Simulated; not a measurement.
Molecular dynamics, with input and output: GaH₄O (part 1 of 3)

System: GaH₄O, multiplicity 2.
Method: UKS PBE/def2-SVP.

It belongs to a series of runs on one base structure; here: dynamics from the highest image of the converged band. Figures and captions count atoms from 1; the log counts them from 0 in places.

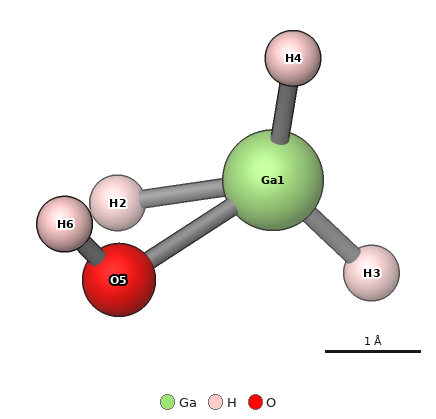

**Figure 1.** The starting structure (ball-and-stick view, seen at an oblique angle; atoms are numbered from 1 in the order of the input). Sticks mark near contacts.

Input file
```yaml
crystal:
  periodic: [false, false, false]
  atoms:
    - { symbol: Ga, position_ang: [-0.025929, -0.029494, 0.381799] }
    - { symbol: H, position_ang: [0.271621, -1.233143, 1.653683] }
    - { symbol: H, position_ang: [1.310286, 0.478121, -0.266041] }
    - { symbol: H, position_ang: [-1.525479, 0.136484, -0.075468] }
    - { symbol: O, position_ang: [0.168894, 0.011093, 2.379483] }
    - { symbol: H, position_ang: [-0.713793, -0.164161, 2.773646] }
magnetization:
  spin_polarized: true
  initial_magnetization: 1
basis:
  gaussian: { orbitals: def2-SVP }
hamiltonian:
  xc: pbe
md:
  timestep: 0.5
  n_steps: 200
  ensemble: nve
  temperature: 300.0
  initial_velocities: maxwell_boltzmann
  seed: 5616
```

Launch command:
```bash
dft run input.yaml --threads 2 --pin off --max-ram 3072MiB --backend cpu --events-out ev --progress --plain --runs-dir out
```

Log
```
Engine: dft, x86_64-unknown-linux-gnu
Functional definition: PBE
  parameter kappa = 0.804
  parameter beta = 0.06672455060314922
  exchange = pbe_x(kappa = kappa, mu = beta*pi^2/3)
  correlation = pbe_c(beta = beta)
730 factors; their error is unknown
mean field evaluation 1: about -54463.7007 eV, gradient 4.1e1 eV
mean field evaluation 2: about -54406.1115 eV, gradient 1.1e2 eV
mean field evaluation 4: about -54469.0433 eV, gradient 9.8e0 eV
mean field evaluation 8: about -54469.3021 eV, gradient 4.7e-2 eV
mean field evaluation 16: about -54469.2729 eV, gradient 1.7e-5 eV
mean field -54469.27285474 eV, -2001.7088568126 hartree, gradient 1.7e-5 eV, S^2 0.751354; 0 other end points of the search recorded, 0 dependent functions left out
the calculation of the forces begins
reference -54469.27289250 eV, -2001.7088582001 hartree; 22, 21 occupied and 44, 45 virtual orbitals, 730 factors
md step     0: t =     0.00 fs  T =   300.0 K  F+E_penalty+E_count = -54469.27285474 eV  E_kin = 0.155112 eV  conserved = -54469.11774274 eV  (28 SCF iters)
these checks for a lower state are left out or cut short: starts, cluster_reference, orbital_swaps, neighbouring_geometries, increment
730 factors; their error is unknown
mean field -54469.26918407 eV, -2001.7087219177 hartree, gradient 9.8e-6 eV, S^2 0.751356; 0 other end points of the search recorded, 0 dependent functions left out
the calculation of the forces begins
reference -54469.26922188 eV, -2001.7087233074 hartree; 22, 21 occupied and 44, 45 virtual orbitals, 730 factors
md step     1: t =     0.50 fs  T =   293.1 K  F+E_penalty+E_count = -54469.26918407 eV  E_kin = 0.151545 eV  conserved = -54469.11763941 eV  (29 SCF iters)
[... from here on the SCF iterations and repeated set-up lines of each step are left out, up to the last step ...]
md step     2: t =     1.00 fs  T =   275.2 K  F+E_penalty+E_count = -54469.25972467 eV  E_kin = 0.142286 eV  conserved = -54469.11743878 eV  (29 SCF iters)
md step     3: t =     1.50 fs  T =   252.0 K  F+E_penalty+E_count = -54469.24754129 eV  E_kin = 0.130316 eV  conserved = -54469.11722556 eV  (29 SCF iters)
md step     4: t =     2.00 fs  T =   230.0 K  F+E_penalty+E_count = -54469.23596307 eV  E_kin = 0.118896 eV  conserved = -54469.11706753 eV  (29 SCF iters)
md step     5: t =     2.50 fs  T =   213.7 K  F+E_penalty+E_count = -54469.22748862 eV  E_kin = 0.110484 eV  conserved = -54469.11700466 eV  (29 SCF iters)
md step     6: t =     3.00 fs  T =   205.2 K  F+E_penalty+E_count = -54469.22312471 eV  E_kin = 0.106075 eV  conserved = -54469.11704963 eV  (29 SCF iters)
md step     7: t =     3.50 fs  T =   203.1 K  F+E_penalty+E_count = -54469.22218909 eV  E_kin = 0.105005 eV  conserved = -54469.11718395 eV  (29 SCF iters)
md step     8: t =     4.00 fs  T =   203.5 K  F+E_penalty+E_count = -54469.22259421 eV  E_kin = 0.105231 eV  conserved = -54469.11736306 eV  (29 SCF iters)
md step     9: t =     4.50 fs  T =   201.3 K  F+E_penalty+E_count = -54469.22159566 eV  E_kin = 0.104081 eV  conserved = -54469.11751468 eV  (29 SCF iters)
md step    10: t =     5.00 fs  T =   192.2 K  F+E_penalty+E_count = -54469.21694855 eV  E_kin = 0.099391 eV  conserved = -54469.11755722 eV  (29 SCF iters)
md step    11: t =     5.50 fs  T =   175.4 K  F+E_penalty+E_count = -54469.20815376 eV  E_kin = 0.090713 eV  conserved = -54469.11744101 eV  (29 SCF iters)
md step    12: t =     6.00 fs  T =   154.6 K  F+E_penalty+E_count = -54469.19715173 eV  E_kin = 0.079953 eV  conserved = -54469.11719904 eV  (29 SCF iters)
md step    13: t =     6.50 fs  T =   136.9 K  F+E_penalty+E_count = -54469.18773762 eV  E_kin = 0.070778 eV  conserved = -54469.11695990 eV  (29 SCF iters)
md step    14: t =     7.00 fs  T =   129.0 K  F+E_penalty+E_count = -54469.18357879 eV  E_kin = 0.066700 eV  conserved = -54469.11687859 eV  (30 SCF iters)
md step    15: t =     7.50 fs  T =   133.2 K  F+E_penalty+E_count = -54469.18589433 eV  E_kin = 0.068875 eV  conserved = -54469.11701961 eV  (29 SCF iters)
md step    16: t =     8.00 fs  T =   145.4 K  F+E_penalty+E_count = -54469.19249891 eV  E_kin = 0.075195 eV  conserved = -54469.11730401 eV  (29 SCF iters)
md step    17: t =     8.50 fs  T =   157.5 K  F+E_penalty+E_count = -54469.19899910 eV  E_kin = 0.081431 eV  conserved = -54469.11756842 eV  (29 SCF iters)
md step    18: t =     9.00 fs  T =   161.6 K  F+E_penalty+E_count = -54469.20123090 eV  E_kin = 0.083544 eV  conserved = -54469.11768671 eV  (29 SCF iters)
md step    19: t =     9.50 fs  T =   153.9 K  F+E_penalty+E_count = -54469.19721671 eV  E_kin = 0.079586 eV  conserved = -54469.11763085 eV  (29 SCF iters)
md step    20: t =    10.00 fs  T =   135.8 K  F+E_penalty+E_count = -54469.18767822 eV  E_kin = 0.070225 eV  conserved = -54469.11745296 eV  (29 SCF iters)
md step    21: t =    10.50 fs  T =   112.3 K  F+E_penalty+E_count = -54469.17529566 eV  E_kin = 0.058060 eV  conserved = -54469.11723569 eV  (29 SCF iters)
md step    22: t =    11.00 fs  T =    89.7 K  F+E_penalty+E_count = -54469.16344293 eV  E_kin = 0.046391 eV  conserved = -54469.11705158 eV  (29 SCF iters)
md step    23: t =    11.50 fs  T =    73.6 K  F+E_penalty+E_count = -54469.15501841 eV  E_kin = 0.038069 eV  conserved = -54469.11694918 eV  (29 SCF iters)
md step    24: t =    12.00 fs  T =    67.1 K  F+E_penalty+E_count = -54469.15164831 eV  E_kin = 0.034698 eV  conserved = -54469.11694988 eV  (29 SCF iters)
md step    25: t =    12.50 fs  T =    70.2 K  F+E_penalty+E_count = -54469.15333219 eV  E_kin = 0.036284 eV  conserved = -54469.11704797 eV  (29 SCF iters)
md step    26: t =    13.00 fs  T =    79.9 K  F+E_penalty+E_count = -54469.15854131 eV  E_kin = 0.041332 eV  conserved = -54469.11720960 eV  (29 SCF iters)
md step    27: t =    13.50 fs  T =    91.7 K  F+E_penalty+E_count = -54469.16479080 eV  E_kin = 0.047420 eV  conserved = -54469.11737103 eV  (29 SCF iters)
md step    28: t =    14.00 fs  T =   101.0 K  F+E_penalty+E_count = -54469.16966996 eV  E_kin = 0.052220 eV  conserved = -54469.11745040 eV  (29 SCF iters)
md step    29: t =    14.50 fs  T =   105.8 K  F+E_penalty+E_count = -54469.17210623 eV  E_kin = 0.054722 eV  conserved = -54469.11738383 eV  (29 SCF iters)
md step    30: t =    15.00 fs  T =   108.5 K  F+E_penalty+E_count = -54469.17329262 eV  E_kin = 0.056115 eV  conserved = -54469.11717716 eV  (29 SCF iters)
md step    31: t =    15.50 fs  T =   115.2 K  F+E_penalty+E_count = -54469.17651140 eV  E_kin = 0.059577 eV  conserved = -54469.11693461 eV  (29 SCF iters)
md step    32: t =    16.00 fs  T =   132.9 K  F+E_penalty+E_count = -54469.18550298 eV  E_kin = 0.068693 eV  conserved = -54469.11680998 eV  (29 SCF iters)
md step    33: t =    16.50 fs  T =   164.9 K  F+E_penalty+E_count = -54469.20215367 eV  E_kin = 0.085260 eV  conserved = -54469.11689403 eV  (29 SCF iters)
md step    34: t =    17.00 fs  T =   208.9 K  F+E_penalty+E_count = -54469.22516385 eV  E_kin = 0.108030 eV  conserved = -54469.11713408 eV  (28 SCF iters)
md step    35: t =    17.50 fs  T =   258.1 K  F+E_penalty+E_count = -54469.25082619 eV  E_kin = 0.133449 eV  conserved = -54469.11737769 eV  (28 SCF iters)
md step    36: t =    18.00 fs  T =   305.3 K  F+E_penalty+E_count = -54469.27531512 eV  E_kin = 0.157827 eV  conserved = -54469.11748795 eV  (29 SCF iters)
md step    37: t =    18.50 fs  T =   346.9 K  F+E_penalty+E_count = -54469.29679436 eV  E_kin = 0.179368 eV  conserved = -54469.11742603 eV  (29 SCF iters)
md step    38: t =    19.00 fs  T =   384.6 K  F+E_penalty+E_count = -54469.31610280 eV  E_kin = 0.198854 eV  conserved = -54469.11724918 eV  (29 SCF iters)
md step    39: t =    19.50 fs  T =   423.4 K  F+E_penalty+E_count = -54469.33597687 eV  E_kin = 0.218914 eV  conserved = -54469.11706282 eV  (28 SCF iters)
md step    40: t =    20.00 fs  T =   469.0 K  F+E_penalty+E_count = -54469.35948723 eV  E_kin = 0.242509 eV  conserved = -54469.11697782 eV  (28 SCF iters)
md step    41: t =    20.50 fs  T =   524.7 K  F+E_penalty+E_count = -54469.38836865 eV  E_kin = 0.271282 eV  conserved = -54469.11708636 eV  (29 SCF iters)
md step    42: t =    21.00 fs  T =   588.4 K  F+E_penalty+E_count = -54469.42166828 eV  E_kin = 0.304232 eV  conserved = -54469.11743672 eV  (29 SCF iters)
md step    43: t =    21.50 fs  T =   652.0 K  F+E_penalty+E_count = -54469.45509476 eV  E_kin = 0.337097 eV  conserved = -54469.11799757 eV  (29 SCF iters)
md step    44: t =    22.00 fs  T =   702.2 K  F+E_penalty+E_count = -54469.48167490 eV  E_kin = 0.363089 eV  conserved = -54469.11858593 eV  (29 SCF iters)
md step    45: t =    22.50 fs  T =   726.8 K  F+E_penalty+E_count = -54469.49462362 eV  E_kin = 0.375785 eV  conserved = -54469.11883906 eV  (27 SCF iters)
md step    46: t =    23.00 fs  T =   723.8 K  F+E_penalty+E_count = -54469.49260552 eV  E_kin = 0.374239 eV  conserved = -54469.11836647 eV  (26 SCF iters)
md step    47: t =    23.50 fs  T =   711.1 K  F+E_penalty+E_count = -54469.48486409 eV  E_kin = 0.367689 eV  conserved = -54469.11717514 eV  (26 SCF iters)
md step    48: t =    24.00 fs  T =   723.8 K  F+E_penalty+E_count = -54469.49023978 eV  E_kin = 0.374230 eV  conserved = -54469.11600972 eV  (26 SCF iters)
md step    49: t =    24.50 fs  T =   793.3 K  F+E_penalty+E_count = -54469.52604828 eV  E_kin = 0.410154 eV  conserved = -54469.11589444 eV  (26 SCF iters)
md step    50: t =    25.00 fs  T =   922.1 K  F+E_penalty+E_count = -54469.59379768 eV  E_kin = 0.476738 eV  conserved = -54469.11705962 eV  (25 SCF iters)
md step    51: t =    25.50 fs  T =  1078.2 K  F+E_penalty+E_count = -54469.67614889 eV  E_kin = 0.557464 eV  conserved = -54469.11868466 eV  (26 SCF iters)
md step    52: t =    26.00 fs  T =  1215.9 K  F+E_penalty+E_count = -54469.74846642 eV  E_kin = 0.628658 eV  conserved = -54469.11980837 eV  (27 SCF iters)
md step    53: t =    26.50 fs  T =  1301.2 K  F+E_penalty+E_count = -54469.79284677 eV  E_kin = 0.672766 eV  conserved = -54469.12008052 eV  (27 SCF iters)
md step    54: t =    27.00 fs  T =  1323.5 K  F+E_penalty+E_count = -54469.80395663 eV  E_kin = 0.684280 eV  conserved = -54469.11967629 eV  (27 SCF iters)
md step    55: t =    27.50 fs  T =  1292.2 K  F+E_penalty+E_count = -54469.78704572 eV  E_kin = 0.668123 eV  conserved = -54469.11892244 eV  (27 SCF iters)
md step    56: t =    28.00 fs  T =  1228.5 K  F+E_penalty+E_count = -54469.75325527 eV  E_kin = 0.635175 eV  conserved = -54469.11808023 eV  (27 SCF iters)
md step    57: t =    28.50 fs  T =  1157.1 K  F+E_penalty+E_count = -54469.71556923 eV  E_kin = 0.598263 eV  conserved = -54469.11730668 eV  (26 SCF iters)
md step    58: t =    29.00 fs  T =  1101.5 K  F+E_penalty+E_count = -54469.68620267 eV  E_kin = 0.569515 eV  conserved = -54469.11668752 eV  (26 SCF iters)
md step    59: t =    29.50 fs  T =  1080.7 K  F+E_penalty+E_count = -54469.67505833 eV  E_kin = 0.558778 eV  conserved = -54469.11628079 eV  (26 SCF iters)
md step    60: t =    30.00 fs  T =  1107.2 K  F+E_penalty+E_count = -54469.68864651 eV  E_kin = 0.572493 eV  conserved = -54469.11615399 eV  (26 SCF iters)
md step    61: t =    30.50 fs  T =  1184.7 K  F+E_penalty+E_count = -54469.72894817 eV  E_kin = 0.612543 eV  conserved = -54469.11640476 eV  (30 SCF iters)
md step    62: t =    31.00 fs  T =  1305.1 K  F+E_penalty+E_count = -54469.79195261 eV  E_kin = 0.674806 eV  conserved = -54469.11714663 eV  (27 SCF iters)
md step    63: t =    31.50 fs  T =  1446.1 K  F+E_penalty+E_count = -54469.86614422 eV  E_kin = 0.747715 eV  conserved = -54469.11842916 eV  (26 SCF iters)
md step    64: t =    32.00 fs  T =  1570.7 K  F+E_penalty+E_count = -54469.93220450 eV  E_kin = 0.812138 eV  conserved = -54469.12006616 eV  (26 SCF iters)
md step    65: t =    32.50 fs  T =  1634.5 K  F+E_penalty+E_count = -54469.96650227 eV  E_kin = 0.845092 eV  conserved = -54469.12141052 eV  (24 SCF iters)
md step    66: t =    33.00 fs  T =  1605.4 K  F+E_penalty+E_count = -54469.95138794 eV  E_kin = 0.830048 eV  conserved = -54469.12134026 eV  (25 SCF iters)
md step    67: t =    33.50 fs  T =  1493.9 K  F+E_penalty+E_count = -54469.89143882 eV  E_kin = 0.772383 eV  conserved = -54469.11905593 eV  (25 SCF iters)
md step    68: t =    34.00 fs  T =  1368.1 K  F+E_penalty+E_count = -54469.82305543 eV  E_kin = 0.707383 eV  conserved = -54469.11567270 eV  (26 SCF iters)
md step    69: t =    34.50 fs  T =  1319.1 K  F+E_penalty+E_count = -54469.79622602 eV  E_kin = 0.682006 eV  conserved = -54469.11422019 eV  (27 SCF iters)
md step    70: t =    35.00 fs  T =  1384.3 K  F+E_penalty+E_count = -54469.83193462 eV  E_kin = 0.715735 eV  conserved = -54469.11619963 eV  (26 SCF iters)
md step    71: t =    35.50 fs  T =  1513.0 K  F+E_penalty+E_count = -54469.90179855 eV  E_kin = 0.782278 eV  conserved = -54469.11952045 eV  (26 SCF iters)
md step    72: t =    36.00 fs  T =  1614.8 K  F+E_penalty+E_count = -54469.95636431 eV  E_kin = 0.834905 eV  conserved = -54469.12145974 eV  (26 SCF iters)
md step    73: t =    36.50 fs  T =  1630.1 K  F+E_penalty+E_count = -54469.96418417 eV  E_kin = 0.842807 eV  conserved = -54469.12137732 eV  (26 SCF iters)
md step    74: t =    37.00 fs  T =  1554.0 K  F+E_penalty+E_count = -54469.92358518 eV  E_kin = 0.803489 eV  conserved = -54469.12009639 eV  (26 SCF iters)
md step    75: t =    37.50 fs  T =  1419.2 K  F+E_penalty+E_count = -54469.85228680 eV  E_kin = 0.733760 eV  conserved = -54469.11852694 eV  (26 SCF iters)
md step    76: t =    38.00 fs  T =  1270.1 K  F+E_penalty+E_count = -54469.77385927 eV  E_kin = 0.656678 eV  conserved = -54469.11718130 eV  (26 SCF iters)
md step    77: t =    38.50 fs  T =  1147.0 K  F+E_penalty+E_count = -54469.70931246 eV  E_kin = 0.593057 eV  conserved = -54469.11625545 eV  (26 SCF iters)
md step    78: t =    39.00 fs  T =  1078.5 K  F+E_penalty+E_count = -54469.67342119 eV  E_kin = 0.557614 eV  conserved = -54469.11580733 eV  (26 SCF iters)
md step    79: t =    39.50 fs  T =  1078.3 K  F+E_penalty+E_count = -54469.67338706 eV  E_kin = 0.557519 eV  conserved = -54469.11586803 eV  (26 SCF iters)
md step    80: t =    40.00 fs  T =  1144.4 K  F+E_penalty+E_count = -54469.70816590 eV  E_kin = 0.591684 eV  conserved = -54469.11648240 eV  (26 SCF iters)
md step    81: t =    40.50 fs  T =  1257.5 K  F+E_penalty+E_count = -54469.76785174 eV  E_kin = 0.650169 eV  conserved = -54469.11768313 eV  (26 SCF iters)
md step    82: t =    41.00 fs  T =  1381.3 K  F+E_penalty+E_count = -54469.83356246 eV  E_kin = 0.714183 eV  conserved = -54469.11937923 eV  (25 SCF iters)
md step    83: t =    41.50 fs  T =  1466.9 K  F+E_penalty+E_count = -54469.87956912 eV  E_kin = 0.758426 eV  conserved = -54469.12114346 eV  (25 SCF iters)
md step    84: t =    42.00 fs  T =  1467.4 K  F+E_penalty+E_count = -54469.88072924 eV  E_kin = 0.758717 eV  conserved = -54469.12201215 eV  (25 SCF iters)
md step    85: t =    42.50 fs  T =  1366.7 K  F+E_penalty+E_count = -54469.82741609 eV  E_kin = 0.706638 eV  conserved = -54469.12077760 eV  (28 SCF iters)
md step    86: t =    43.00 fs  T =  1208.3 K  F+E_penalty+E_count = -54469.74213416 eV  E_kin = 0.624763 eV  conserved = -54469.11737116 eV  (25 SCF iters)
md step    87: t =    43.50 fs  T =  1089.6 K  F+E_penalty+E_count = -54469.67758804 eV  E_kin = 0.563355 eV  conserved = -54469.11423325 eV  (25 SCF iters)
md step    88: t =    44.00 fs  T =  1094.1 K  F+E_penalty+E_count = -54469.68010135 eV  E_kin = 0.565680 eV  conserved = -54469.11442092 eV  (25 SCF iters)
md step    89: t =    44.50 fs  T =  1217.5 K  F+E_penalty+E_count = -54469.74712871 eV  E_kin = 0.629500 eV  conserved = -54469.11762881 eV  (25 SCF iters)
md step    90: t =    45.00 fs  T =  1374.0 K  F+E_penalty+E_count = -54469.83115935 eV  E_kin = 0.710418 eV  conserved = -54469.12074138 eV  (25 SCF iters)
md step    91: t =    45.50 fs  T =  1472.7 K  F+E_penalty+E_count = -54469.88323091 eV  E_kin = 0.761449 eV  conserved = -54469.12178177 eV  (25 SCF iters)
md step    92: t =    46.00 fs  T =  1474.8 K  F+E_penalty+E_count = -54469.88353933 eV  E_kin = 0.762544 eV  conserved = -54469.12099558 eV  (25 SCF iters)
md step    93: t =    46.50 fs  T =  1394.9 K  F+E_penalty+E_count = -54469.84064103 eV  E_kin = 0.721218 eV  conserved = -54469.11942293 eV  (25 SCF iters)
md step    94: t =    47.00 fs  T =  1274.7 K  F+E_penalty+E_count = -54469.77692392 eV  E_kin = 0.659075 eV  conserved = -54469.11784858 eV  (25 SCF iters)
md step    95: t =    47.50 fs  T =  1159.7 K  F+E_penalty+E_count = -54469.71627365 eV  E_kin = 0.599626 eV  conserved = -54469.11664730 eV  (26 SCF iters)
md step    96: t =    48.00 fs  T =  1086.2 K  F+E_penalty+E_count = -54469.67753940 eV  E_kin = 0.561593 eV  conserved = -54469.11594667 eV  (26 SCF iters)
md step    97: t =    48.50 fs  T =  1075.6 K  F+E_penalty+E_count = -54469.67189745 eV  E_kin = 0.556108 eV  conserved = -54469.11578926 eV  (26 SCF iters)
md step    98: t =    49.00 fs  T =  1132.6 K  F+E_penalty+E_count = -54469.70182205 eV  E_kin = 0.585608 eV  conserved = -54469.11621366 eV  (26 SCF iters)
md step    99: t =    49.50 fs  T =  1243.9 K  F+E_penalty+E_count = -54469.76043192 eV  E_kin = 0.643171 eV  conserved = -54469.11726110 eV  (25 SCF iters)
md step   100: t =    50.00 fs  T =  1377.6 K  F+E_penalty+E_count = -54469.83114731 eV  E_kin = 0.712253 eV  conserved = -54469.11889395 eV  (26 SCF iters)
md step   101: t =    50.50 fs  T =  1485.7 K  F+E_penalty+E_count = -54469.88896396 eV  E_kin = 0.768166 eV  conserved = -54469.12079838 eV  (26 SCF iters)
md step   102: t =    51.00 fs  T =  1516.6 K  F+E_penalty+E_count = -54469.90626652 eV  E_kin = 0.784140 eV  conserved = -54469.12212635 eV  (26 SCF iters)
md step   103: t =    51.50 fs  T =  1440.6 K  F+E_penalty+E_count = -54469.86640306 eV  E_kin = 0.744826 eV  conserved = -54469.12157711 eV  (26 SCF iters)
md step   104: t =    52.00 fs  T =  1283.7 K  F+E_penalty+E_count = -54469.78228196 eV  E_kin = 0.663728 eV  conserved = -54469.11855402 eV  (26 SCF iters)
md step   105: t =    52.50 fs  T =  1135.7 K  F+E_penalty+E_count = -54469.70214882 eV  E_kin = 0.587206 eV  conserved = -54469.11494277 eV  (26 SCF iters)
md step   106: t =    53.00 fs  T =  1094.2 K  F+E_penalty+E_count = -54469.67994973 eV  E_kin = 0.565765 eV  conserved = -54469.11418460 eV  (25 SCF iters)
md step   107: t =    53.50 fs  T =  1179.8 K  F+E_penalty+E_count = -54469.72696725 eV  E_kin = 0.610006 eV  conserved = -54469.11696129 eV  (28 SCF iters)
```

Time and hardware: the PBE/def2-SVP dynamics run behind this (6 atoms in its input) took 4.7 min on 2 threads of Intel Xeon Platinum 8175M (Skylake/Cascade Lake), with a peak memory of 0.14 GiB. The host was shared with other jobs. The program was a development build.
